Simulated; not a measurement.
## Electronic structure of CH$_{4}$F$_{2}$N$_{2}$ in real space

```yaml
atoms:
  - { symbol: C, position_ang: [-1.0608, 1.0030, 0.0481] }
  - { symbol: F, position_ang: [0.0135, 0.1934, 0.3158] }
  - { symbol: F, position_ang: [-0.6408, 2.2390, 0.4692] }
  - { symbol: N, position_ang: [-2.1512, 0.4952, 0.7675] }
  - { symbol: N, position_ang: [-1.3671, 1.1123, -1.3153] }
  - { symbol: H, position_ang: [-2.9628, 1.0960, 0.6638] }
  - { symbol: H, position_ang: [-1.9191, 0.3737, 1.7490] }
  - { symbol: H, position_ang: [-0.5947, 1.5205, -1.8336] }
  - { symbol: H, position_ang: [-1.6187, 0.2081, -1.7019] }
```

Geometry: PBE0-D3(BJ)/def2-SVP.

Method: isolated molecule in a Gaussian basis; Kohn-Sham density functional theory, functional PBE0.

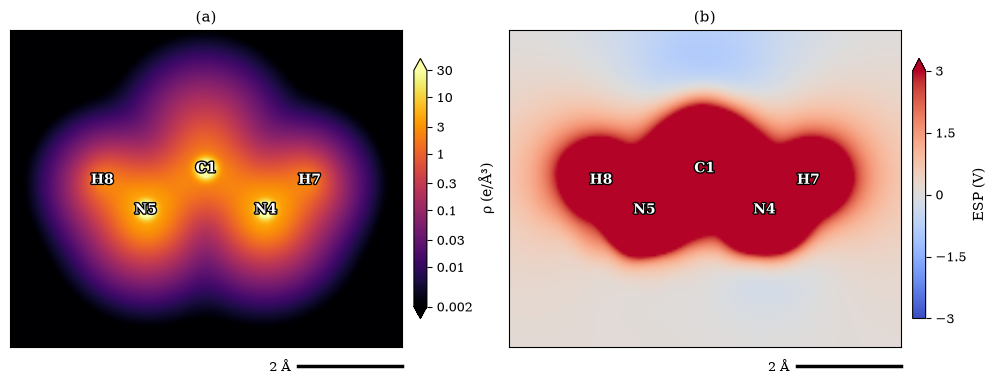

Figure 1. (a) electron density; (b) molecular electrostatic potential on the plane of atoms C1, N5 and H8.

What does the map show?

- The plane passes through C, N and H nuclei.
- C–N (1.40 Å): ρ at the midpoint is about 2.3 e/Å³.
- N–H (1.02 Å): ρ at the midpoint is about 2.9 e/Å³.
- In this plane, outside the dense part of the molecule, the potential is most negative (−0.9 V) near F3, which lies off the plane.

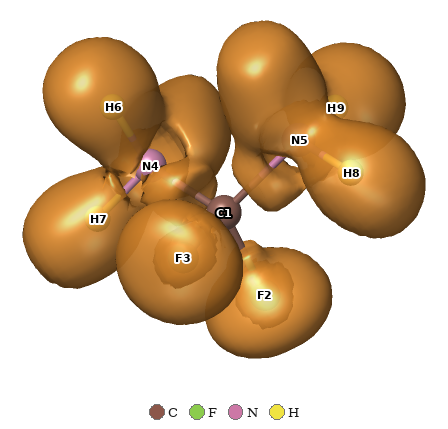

Figure 2. Isosurface of the electron localisation function at 0.75 (orange), seen at a tilt. Core shells and regions of very low density are left out.

Identify the bonds, lone pairs and shells in this picture.

The surface consists of two regions on F in which the atom's valence shell and bonds are merged and two joined regions spread over several atoms (H, N), in which their bonds and any lone pairs are merged. Along the contacts the grid gives the following. C–F (1.37 Å): the ELF peaks at about 0.80 between the atoms (a shared but strongly polarised pair). C–N (1.40 Å): the ELF peaks at about 0.95 between the atoms; a covalent bond.

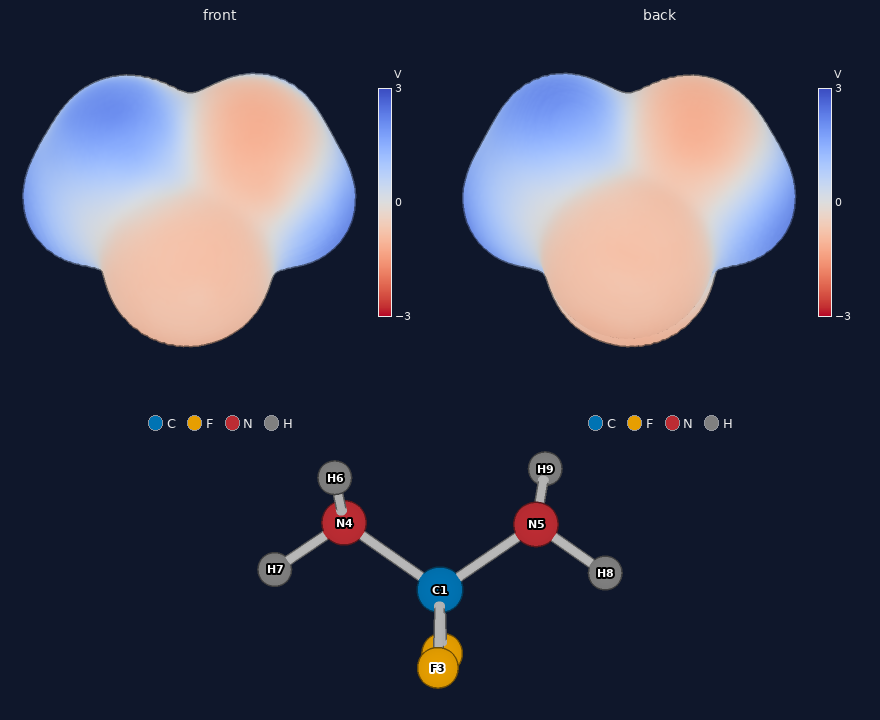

Figure 3. The molecular electrostatic potential painted on the density surface at 0.002 e/bohr³, seen from the front and from behind; red is negative and blue positive. The bare structure is drawn below in the same view.

Where is the surface potential most negative and most positive?

The most negative region (about −1.1 V) lies over N4 and N5, the most positive (about +2.0 V) over H6, H7, H8 and H9.

Cost: the run behind this (9 atoms in its input) took 12 s on one thread of Arm Neoverse V1. Command: `dft run input.yaml --threads 1 --pin off --max-ram 2610MiB --events-out events.jsonl --progress --plain --runs-dir runs`. The host was shared with other jobs. The program was a development build.
